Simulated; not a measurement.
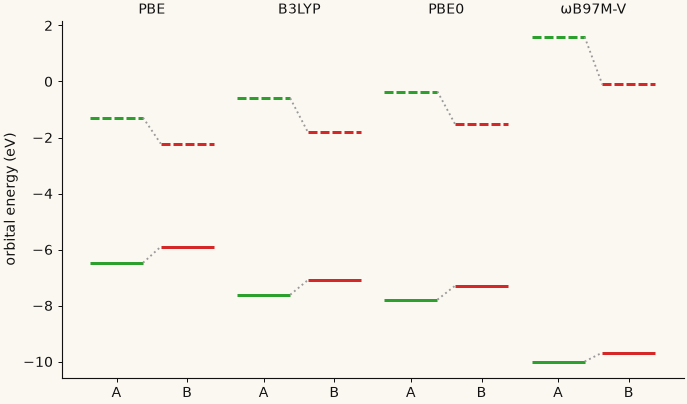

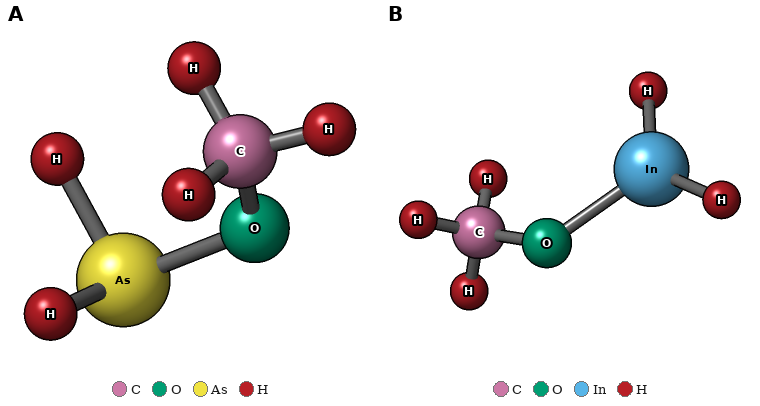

One change: A, CH₅AsO (SMILES CO[AsH2]), becomes B, CH₅InO (SMILES C[O][InH2]). AsH₂ on O is replaced by InH₂. HOMO (solid) and LUMO (dashed) computed in def2-TZVPP at PBE0-D4/def2-TZVP geometries, both minima by their frequencies, gas phase. Empty levels above zero depend strongly on the basis.

What does the change do to HOMO and LUMO?

Answer. PBE: the HOMO rises by 0.57 eV, the LUMO falls by 0.93 eV, and the separation goes from 5.18 to 3.68 eV. B3LYP: the HOMO rises by 0.52 eV, the LUMO falls by 1.21 eV, and the separation goes from 7.01 to 5.28 eV. PBE0: the HOMO rises by 0.50 eV, the LUMO falls by 1.17 eV, and the separation goes from 7.43 to 5.77 eV. ωB97M-V: the HOMO rises by 0.32 eV, the LUMO falls by 1.70 eV, and the separation goes from 11.59 to 9.57 eV.

Do the functionals agree on the effect?

Answer. They agree on the direction for both levels; the HOMO shift lies between 0.32 and 0.57 eV and the LUMO shift between −1.70 and −0.93 eV, while the separations themselves differ by up to 6.4 eV between functionals.

Caveats: core potentials past krypton; spin-orbit coupling is left out, and with In it can shift these values.
